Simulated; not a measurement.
# Metal on semiconductor: SiC/MoS2/TaC, part 6 of 6

Is SiC/MoS2/TaC a contact for electrons or for holes? The semiconductor is SiC zinc blende(111), undoped, with its far face capped by hydrogen, and the metal is TaC rock salt(111), with MoS2 3R layers between them (two layers in the relaxed core). After relaxation the nearest pair at the metal is C–S at 2.93 Å, at a slant, too long for a bond. The common net has a side of 3.097 Å, which strains the semiconductor by +0.0 %, the layer between by -2.3 % and the metal by -2.2 %, against typed lattice constants near PBE's. The first steps treat the bulk crystals alone.

PBE+D3(BJ) DFT, plane waves, PAW files (the session's first sound run).

So far, transmission at the Fermi level (a spin, zone mean): step 5 (the contact's transmission, atomic planes in the barrier 3 …) 0.00134; step 6 (35 atoms, atomic planes in the barrier 6, gap between the …) 2.8e-6. Also channels of the lower lead: step 5 0.0278.

## Step 9: The first cell with another functional

This step: PBEsol DFT, plane waves, PAW files; ballistic transmission by layer matching between semi-infinite leads.

System of this step: SiC/MoS2/TaC. The cell holds 32 atoms: 14 C, 7 Si, 2 S, 1 Mo, 7 Ta and 1 H. Its edges and angles: a = 3.097 Å, b = 3.097 Å, c = 55.250 Å, α = 90.0°, β = 90.0°, γ = 120.0°. Regions: left electrode, 14 atoms (7 C and 7 Si); barrier, 3 atoms (2 S and 1 Mo); right electrode, 14 atoms (7 C and 7 Ta). Vacuum lies along c.

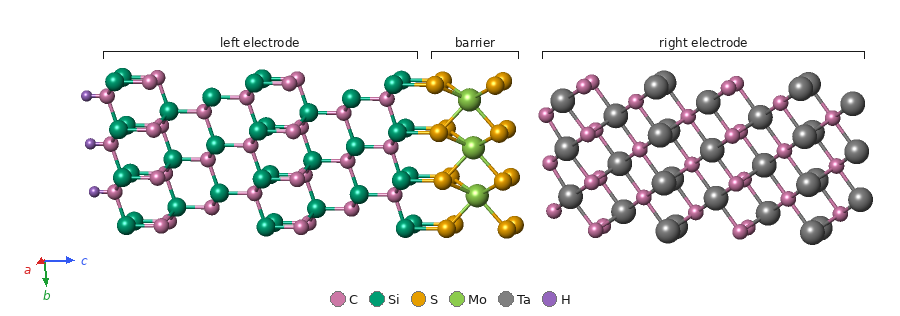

The cell of this step (carbon pink, silicon teal, sulfur orange, molybdenum green, tantalum grey, hydrogen purple). Bonds to atoms that aren't drawn are left out. 1×3×1 cells are drawn. Some periodic images of atoms are drawn too.

The first cell is run again with another functional of like gap, which tests the alignment more than the gap.

Input file input.yaml:

```yaml
crystal:
  lattice:
    - [3.097, 0.0, 0.0]
    - [-1.5485, 2.6820806755, 0.0]
    - [0.0, 0.0, 55.2503450614]
  atoms:
    - { symbol: C, position: [0.66666667, 0.33333333, 0.1466054192] }
    - { symbol: Si, position: [0.0, 0.0, 0.1578746418] }
    - { symbol: C, position: [0.0, 0.0, 0.1919871498] }
    - { symbol: Si, position: [0.33333333, 0.66666667, 0.2032563724] }
    - { symbol: C, position: [0.33333333, 0.66666667, 0.2373688804] }
    - { symbol: Si, position: [0.66666667, 0.33333333, 0.248638103] }
    - { symbol: C, position: [0.66666667, 0.33333333, 0.282750611] }
    - { symbol: Si, position: [0.0, 0.0, 0.2940198336] }
    - { symbol: C, position: [0.0, 0.0, 0.3281323416] }
    - { symbol: Si, position: [0.33333333, 0.66666667, 0.3394015642] }
    - { symbol: C, position: [0.33333333, 0.66666667, 0.3735140722] }
    - { symbol: Si, position: [0.66666667, 0.33333333, 0.3847832948] }
    - { symbol: C, position: [0.66666667, 0.33333333, 0.4193635599] }
    - { symbol: Si, position: [0.0, 0.0, 0.4296922558] }
    - { symbol: S, position: [0.0, 0.0, 0.4699422814] }
    - { symbol: Mo, position: [0.66666667, 0.33333333, 0.499781] }
    - { symbol: S, position: [0.0, 0.0, 0.528628965] }
    - { symbol: C, position: [0.33333333, 0.66666667, 0.5707496029] }
    - { symbol: Ta, position: [0.66666667, 0.33333333, 0.5907136498] }
    - { symbol: C, position: [0.0, 0.0, 0.6151190265] }
    - { symbol: Ta, position: [0.33333333, 0.66666667, 0.638590384] }
    - { symbol: C, position: [0.66666667, 0.33333333, 0.6620617415] }
    - { symbol: Ta, position: [0.0, 0.0, 0.6855330989] }
    - { symbol: C, position: [0.33333333, 0.66666667, 0.7090044564] }
    - { symbol: Ta, position: [0.66666667, 0.33333333, 0.7324758139] }
    - { symbol: C, position: [0.0, 0.0, 0.7559471713] }
    - { symbol: Ta, position: [0.33333333, 0.66666667, 0.7794185288] }
    - { symbol: C, position: [0.66666667, 0.33333333, 0.8028898863] }
    - { symbol: Ta, position: [0.0, 0.0, 0.8263612438] }
    - { symbol: C, position: [0.33333333, 0.66666667, 0.8498326012] }
    - { symbol: Ta, position: [0.66666667, 0.33333333, 0.8733039587] }
    - { symbol: H, position: [0.66666667, 0.33333333, 0.1266960413] }
kpoints:
  mp_grid: { grid: [12, 12, 1] }
scf:
  occupations: { method: fermi_dirac, width: 0.1 }
  max_iter: 150
hamiltonian:
  xc: pbesol
efield:
  axis: 3
  dipole_correction: true
output:
  transmission:
    kmesh: [18, 18]
    e_range: [-2.5, 2.5]
    de: 0.05
    leads: [[5, 7], [24, 26]]
  dos: { projected: true, e_range: [-6, 5], de: 0.05 }
  write_potential: true
  write_density: true
  volumetric_format: npy
```

Launch:

```bash
dft run input.yaml --threads 4 --pin off --max-ram 16384MiB --backend cpu --events-out ev --progress --plain --runs-dir out
```

Numbers of over 12 decimals in the logs are rounded to 6 here.

The log of the run:

```text
[...]
Crystal: 32 atoms, lattice volume = 458.932 Å³
Basis set: ecut = 420 eV, 8909 PW (Γ)
Bands: 133, of which v1, the nominal top of the filled ones, is band 101 counted from 1 (100 counted from 0)
Symmetry: 6 space group operations
[...]
k-points: 19 of 144 (time reversal used)
[...]
SCF iter   1: F=—  HF=-83143.446425 eV  |F-HF|=—  |Δ(HF+E_count)|=         —  Δρ=1.44e-2  dr2=1.35e2  ethr=1.77e-3  p=-0.172 e·Å  D=-6.78e-2 V/Å  ΔV_dip=3.75 eV  dr2_dipole=1.26e2  V_vac-E_F(+/−)=5.62/1.89 eV  ⟨swp⟩=8.6  Hψ=13602  notcnv=0  defer=38
[...]
SCF iter  13: F=-83142.792166 eV  HF=-83142.792166 eV  |F-HF|=4.16e-8  |Δ(HF+E_count)|=   1.02e-8  Δρ=1.27e-6  dr2=4.51e-8  ethr=4.95e-11  p=-0.096 e·Å  D=-3.77e-2 V/Å  ΔV_dip=2.08 eV  dr2_dipole=1.01e-9  V_vac-E_F(+/−)=4.91/2.84 eV  ⟨swp⟩=16.1  Hψ=7928  notcnv=0
[...]
SCF 1 converged in 13 iterations: F = -83142.792166 eV  dr2 = 4.51e-8
[...]
transmission: 186 of 1850 steps passed
transmission: 370 of 1850 steps passed
[...]
transmission: 1850 of 1850 steps passed
[...]
SCF converged after 13 iterations
Free energy (F): -83142.792166 eV
[...]
Internal energy: -83142.524984 eV  (E = F + TS)
E sigma→0 (E₀):  -83142.658575 eV
Entropy (-TS):   -0.267183 eV (-8.349 meV/atom)
Fermi energy:    10.596007 eV
Dipole field:    D = -0.037696 V/Å  (p = -0.095605 e·Å, saw-weighted, corrected)
Work function:   Φ+ = 4.9127 eV (in doubt: plateau slope 9.6e-2 eV/Å)   Φ− = 2.8432 eV
[...]
--- Band table (eV; the first three rows and the last of 19) ---
  k-point 0: bands = [... 97 lower, 9.9541, 10.2250, 10.2250, 10.4752, 10.4752, 10.4879, 10.9536, 10.9536, ... 28 higher]
  k-point 1: bands = [... 97 lower, 9.6285, 9.9016, 9.9964, 10.2995, 10.7075, 10.7438, 11.1545, 11.1849, ... 28 higher]
  k-point 2: bands = [... 97 lower, 9.4856, 9.5158, 9.9202, 10.3552, 10.4990, 10.8218, 10.9409, 11.1028, ... 28 higher]
  k-point 18: bands = [... 97 lower, 9.9201, 10.2189, 10.8713, 11.3313, 11.4045, 11.5571, 11.5580, 11.6334, ... 28 higher]
--- Transmission ---
  basis      : 73 plane waves across, 50 finite elements along
  points     : 37, standing for a mesh of 18 x 18
[...]
channels       : 2.777778e-2 a spin
[...]
slowest decay  : 0.0692 /Å at (0.4444, 0.0556)
[...]
channels       : 1.240741e0 a spin
[...]
slowest decay  : 0.2945 /Å at (0.3333, 0.3333)
  junction   : crystal 0 to crystal 1, 16.88 to 40.35 Å
    transmission   : 1.513203e-3 a spin
[...]
```

Wall time 2.4 min (4 threads of Arm Neoverse V2, shared host); peak memory 2.3 GiB; 9.5 min of CPU time.

The run converged, but its result is set aside: the leads' potential steps by 152 meV from one period to the next, far too much for a lead.

## Step 10: The same cell, other settings

This step: PBE DFT, plane waves, PAW files; ballistic transmission by layer matching between semi-infinite leads; changed: output.transmission.kmesh = [4, 4].

It is meant to test whether the mesh across the current is converged. Where the input is shown as a difference, that is against the step before, not the twin.

Changes to input.yaml since step 9:

```diff
@@ -44,3 +44,3 @@
 hamiltonian:
-  xc: pbesol
+  xc: pbe
 efield:
@@ -50,3 +50,3 @@
   transmission:
-    kmesh: [18, 18]
+    kmesh: [4, 4]
     e_range: [-2.5, 2.5]
```

The log of the run:

```text
[...]
Crystal: 32 atoms, lattice volume = 458.932 Å³
Basis set: ecut = 420 eV, 8909 PW (Γ)
Bands: 133, of which v1, the nominal top of the filled ones, is band 101 counted from 1 (100 counted from 0)
Symmetry: 6 space group operations
[...]
k-points: 19 of 144 (time reversal used)
[...]
SCF iter   1: F=—  HF=-84274.392855 eV  |F-HF|=—  |Δ(HF+E_count)|=         —  Δρ=1.41e-2  dr2=1.53e2  ethr=1.77e-3  p=-0.172 e·Å  D=-6.78e-2 V/Å  ΔV_dip=3.75 eV  dr2_dipole=1.37e2  V_vac-E_F(+/−)=5.50/1.77 eV  ⟨swp⟩=9.1  Hψ=13695  notcnv=0  defer=35
[...]
SCF iter  12: F=-84273.732502 eV  HF=-84273.732502 eV  |F-HF|=6.82e-8  |Δ(HF+E_count)|=   8.86e-9  Δρ=1.81e-6  dr2=8.01e-8  ethr=4.95e-11  p=-0.095 e·Å  D=-3.76e-2 V/Å  ΔV_dip=2.08 eV  dr2_dipole=4.52e-11  V_vac-E_F(+/−)=4.83/2.77 eV  ⟨swp⟩=15.7  Hψ=9832  notcnv=0
[...]
SCF 1 converged in 12 iterations: F = -84273.732502 eV  dr2 = 8.01e-8
[...]
transmission: 20 of 200 steps passed
transmission: 40 of 200 steps passed
[...]
transmission: 200 of 200 steps passed
[...]
SCF converged after 12 iterations
Free energy (F): -84273.732502 eV
[...]
Internal energy: -84273.465045 eV  (E = F + TS)
E sigma→0 (E₀):  -84273.598773 eV
Entropy (-TS):   -0.267457 eV (-8.358 meV/atom)
Fermi energy:    10.728541 eV
Dipole field:    D = -0.037565 V/Å  (p = -0.095274 e·Å, saw-weighted, corrected)
Work function:   Φ+ = 4.8302 eV (in doubt: plateau slope 1.0e-1 eV/Å)   Φ− = 2.7689 eV
[...]
--- Band table (eV; the first three rows and the last of 19) ---
  k-point 0: bands = [... 97 lower, 10.0914, 10.3633, 10.3633, 10.5959, 10.6052, 10.6052, 11.0963, 11.0963, ... 28 higher]
  k-point 1: bands = [... 97 lower, 9.7573, 10.0423, 10.1416, 10.4403, 10.8493, 10.8748, 11.2693, 11.3096, ... 28 higher]
  k-point 2: bands = [... 97 lower, 9.6199, 9.6564, 10.0635, 10.5033, 10.6396, 10.9445, 11.0888, 11.2391, ... 28 higher]
  k-point 18: bands = [... 97 lower, 10.0515, 10.3560, 10.9967, 11.4501, 11.5498, 11.6942, 11.6944, 11.7687, ... 28 higher]
--- Transmission ---
  basis      : 73 plane waves across, 50 finite elements along
  points     : 4, standing for a mesh of 4 x 4
[...]
channels       : 1.875000e-1 a spin
[...]
slowest decay  : 0.2534 /Å at (0.0000, 0.0000)
[...]
channels       : 1.500000e0 a spin
[...]
junction   : crystal 0 to crystal 1, 16.88 to 40.35 Å
    transmission   : 1.218277e-2 a spin
[...]
```

The job ended after 84 s (4 threads; peak memory 2.4 GiB; 5.5 min of CPU time).

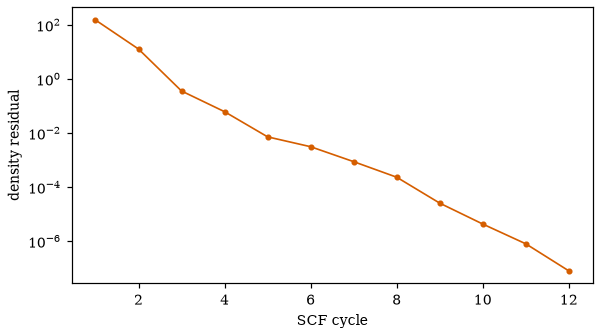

Residual by cycle in this run.

The run finished with changed settings (output.transmission.kmesh = [4, 4]); it serves as a test.

The mean transmission between -2.50 and +2.50 eV is 0.0310 against 0.0461 in the twin: a change of -33 %, at 0.66 times the CPU time.

Side by side:

```
                                           quantity  this run  sound run  difference
transmission at the Fermi level (a spin, zone mean)  0.012183  0.0013402      0.0108
                         channels of the lower lead    0.1875   0.027778       0.160
                         channels of the upper lead       1.5     1.2407       0.259
```

The two runs differ clearly in the transmission at the Fermi level (a spin, zone mean): 0.0122 against 0.00134.

## Step 11: What came out

| Property | Result |
| --- | --- |
| valence edge of the semiconductor lead against the Fermi level, 3 planes | -1.50 eV |
| conduction edge of the semiconductor lead against the Fermi level, 3 planes | -0.15 eV |
| valence edge of the semiconductor lead against the Fermi level, 6 planes | -1.45 eV |
| conduction edge of the semiconductor lead against the Fermi level, 6 planes | -0.10 eV |
| valence edge of the semiconductor lead against the Fermi level, 9 planes | -1.45 eV |
| conduction edge of the semiconductor lead against the Fermi level, 9 planes | -0.10 eV |

In words: The metal's Fermi level lies inside the conduction band of the semiconductor (edges at -1.50 and -0.15 eV), so no Schottky barrier is left for electrons in the semiconductor, and the layer between limits the current. The edges are read from the typed mesh and energy grid, to 0.05 eV at best; the semiconductor's potential still steps by 148 meV a period, so they depend on where the lead is cut. Adding 6 atomic planes to the layer under the metal moves the conduction edge by +0.05 eV, about one grid step or less. The semiconductor is undoped and only a few nanometres thick, with its far face capped by hydrogen. A semilocal functional narrows gaps, and the two barriers add up to the gap, so their sum is too small. No spin-orbit coupling, phonons, disorder or image charges enter; the interfaces are ordered, one cell wide and lattice-matched by strain. Semilocal gaps are too small, which can bring a band edge of the barrier nearer to the Fermi level than it is.

[Logs are printed without paths, hosts, clocks, repeated set-up lines and the standing remarks that a program may print on its own settings, such as how far it seeks lower states.]

[Hosts, paths, dates, database ids (printed as entryN), source tags and the programs' standing remarks are cut or masked in the printed files.]
